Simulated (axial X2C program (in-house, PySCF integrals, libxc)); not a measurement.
**Relativistic diatomic calculation, with input and output: NiS⁻**

NiS⁻, single determinant with M_S = 1/2 and |Λ| = 1. Computed at this level: PBE0, spin-free X2C-1e, Ni dyall-av4z, S dyall-av4z (cores contracted) (axial X2C program (in-house, PySCF integrals, libxc)).

The input:
```
{"zs": [28, 16], "q": -1, "bas": ["dyall-av4z", "dyall-av4z"], "levels": ["PBE0", "HF", "PBE", "B3LYP"], "cc": false, "r0": 1.95, "npts": 10, "nst": 2, "ntry": 6}
```

The line is the task of a batch: nuclear charges, charge, bases, the levels to run, a first guess of the distance and further settings. This report covers PBE0 without spin-orbit coupling. The log is that of the reference distance 2.014 Å, started from orbitals converged before.

Hardware: 1 thread of Arm Neoverse N1, 90 GiB of memory available, shared host.

Launched within a batch (the task file carries these settings):
```bash
python <driver script> task.json out
```

Output:
```
spin-free X2C-1e  PBE0
basis functions 236  fitting functions 1109  grid points 5078
iter        total energy     max residual
   1      -1919.626690256     3.46e-05
   2      -1919.626690282     2.69e-05
   3      -1919.626690322     1.96e-05
   4      -1919.626690323     1.13e-05
converged
one-electron -2909.34375850  Coulomb 961.54397231  exact exchange -21.89572114  xc functional -67.64289624  nuclear repulsion 117.71171325
```

The points of the curve:

```tsv
R (Å)	E (hartree)	dipole (D; origin at the first atom, positive when the second is positive)	highest filled (eV)	lowest empty (eV)
1.893	−1919.621728	−7.90	0.15	1.80
1.954	−1919.625591	−8.36	0.09	1.79
2.014	−1919.626690	−8.79	0.05	1.78
2.084	−1919.625371	−9.28	−0.01	1.77
2.155	−1919.622027	−9.73	−0.05	1.74
```

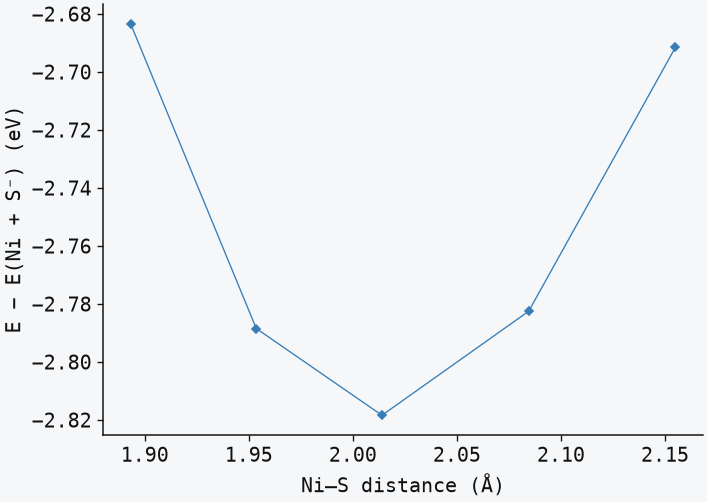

*Energy at 5 bond lengths, for one set of occupations held fixed; the line joins the points.*

A polynomial of degree 3 through 5 points gives rₑ = 2.013 Å, ωₑ = 453.4 cm⁻¹ and Bₑ = 0.2020 cm⁻¹. The minimum lies 2.82 eV below Ni + S⁻, each computed as one determinant at the same level.

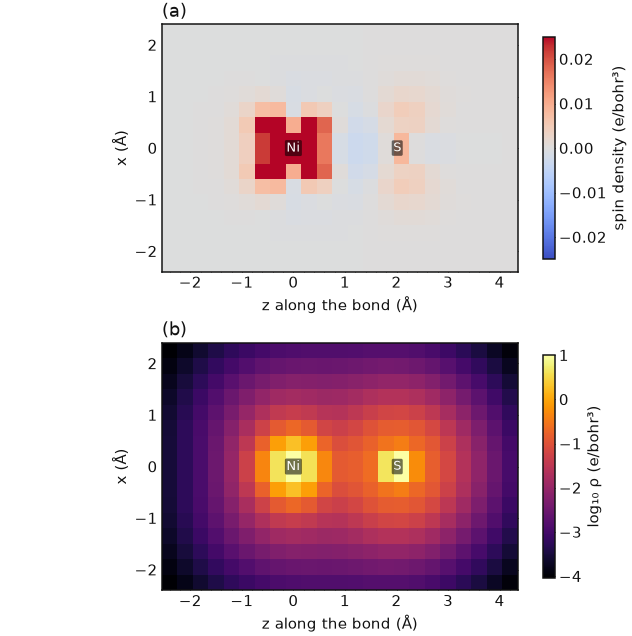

*(a) spin density; (b) electron density on a logarithmic scale, in a plane that holds the axis, at 2.01 Å, on points 0.3 Å apart (one half computed, the other mirrored); the structure near the nuclei is finer than these points.*

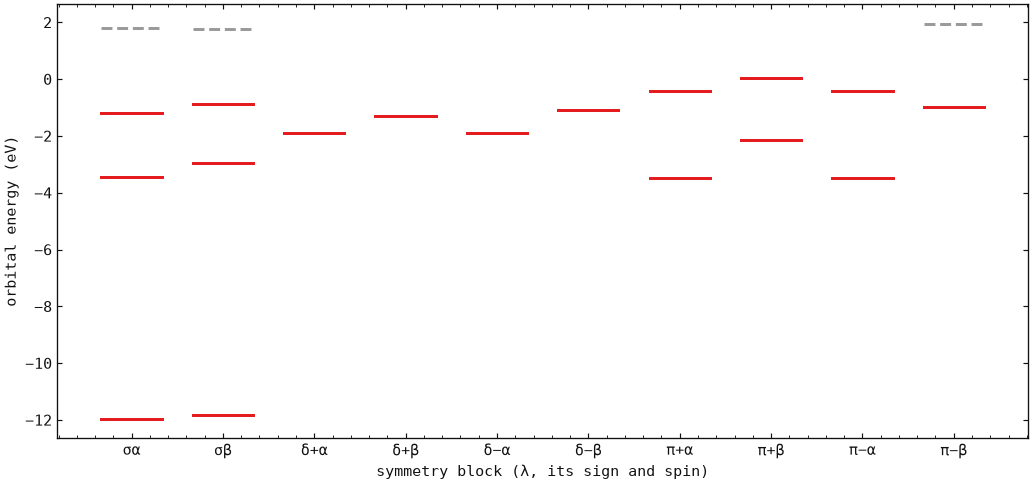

*Orbital energies near the frontier at 2.01 Å, filled (solid) and empty (dashed); a label such as π−α means λ = −1 and α spin.*

The highest filled orbital (π+β; 55 % S p, 29 % Ni d) lies at 0.05 eV, the lowest empty one (σβ; 80 % Ni p, 17 % Ni s) at 1.78 eV. A filled level above zero is held only by the finite basis .

Results in brief:

| quantity | value |
| --- | --- |
| outcome | converged; a filled level lies above zero |
| bond length rₑ | 2.013 Å |
| ωₑ | 453.4 cm⁻¹ |
| energy at the minimum | −1919.62669 hartree |
| depth below the fragments | 2.82 eV |
| largest ⟨S²⟩ along the curve | 0.77 |
| wall time | 23 s |
| peak memory | 0.5 GiB |

Remarks:

The highest filled level (PBE0, up to 0.15 eV) lies above zero. That is common for anions, where the functional's self-interaction leaves the outer electrons unbound; only the finite basis holds them, so such levels depend on it. Limits: 5 of the 10 points asked for were kept.
